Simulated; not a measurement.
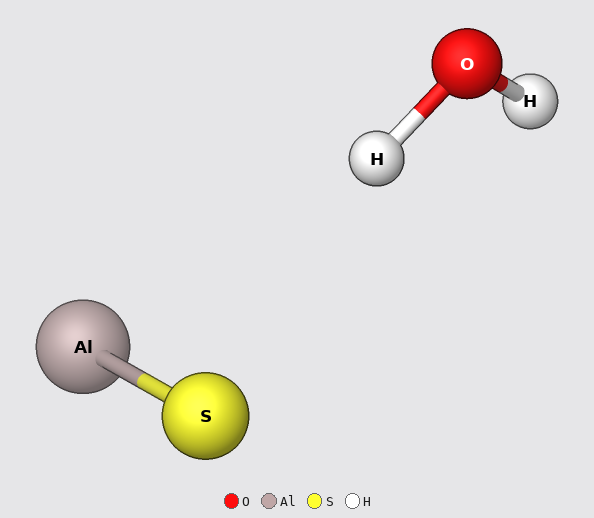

The species has charge −1 and is a spin singlet. The computed structure is the end point of a PBE0-D4/def2-TZVPD optimisation. No frequency run is at hand to confirm it as a minimum. Properties computed with RKS PBE0-D4/def2-TZVPPD.

Computed properties:

The species is AlH₂OS⁻.
- HOMO energy (Kohn–Sham orbital): −1.20 eV

Timing: the PBE0-D4/def2-TZVPPD run behind this (5 atoms in its input) needed 2.6 s of wall time on 2 threads of Arm Neoverse V1. The host was shared, so the time is rough. The program was a development build.
